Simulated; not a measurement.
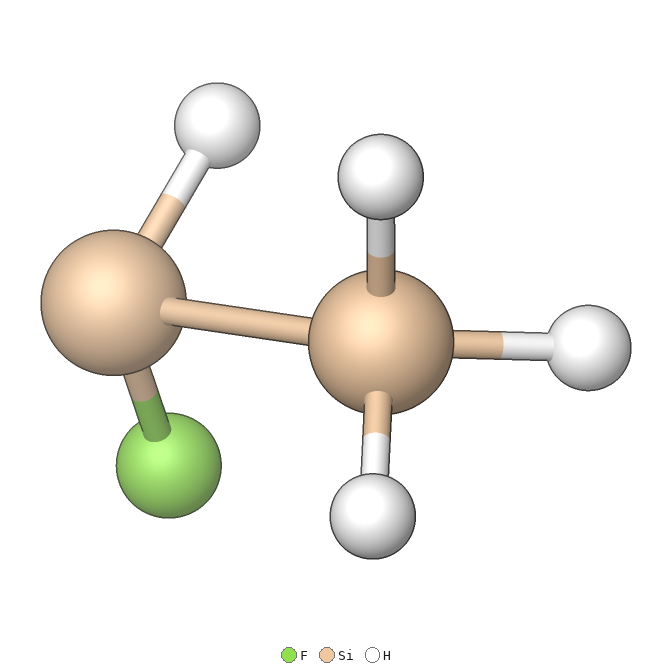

Charge −1, singlet. Computed geometry: PBE0-D4/def2-TZVPD optimisation. No frequency run is at hand to confirm it as a minimum.

### Which formula does it have?

FH₄Si₂⁻, 7 atoms: 1 fluorine, 4 hydrogen and 2 silicon.

### How many sets of symmetry-equivalent atoms are there?

7: 1 F, 1 Si, 1 Si, 1 H, 1 H, 1 H, 1 H.

### Count the bonded pairs by element.

4 Si–H, 1 F–Si, 1 Si–Si. Sticks follow a distance rule.

The PBE0-D4/def2-TZVPD run behind this (7 atoms in its input) took 41 s of wall time on 2 threads of Arm Neoverse V1. The host was shared, and the program was a development build.
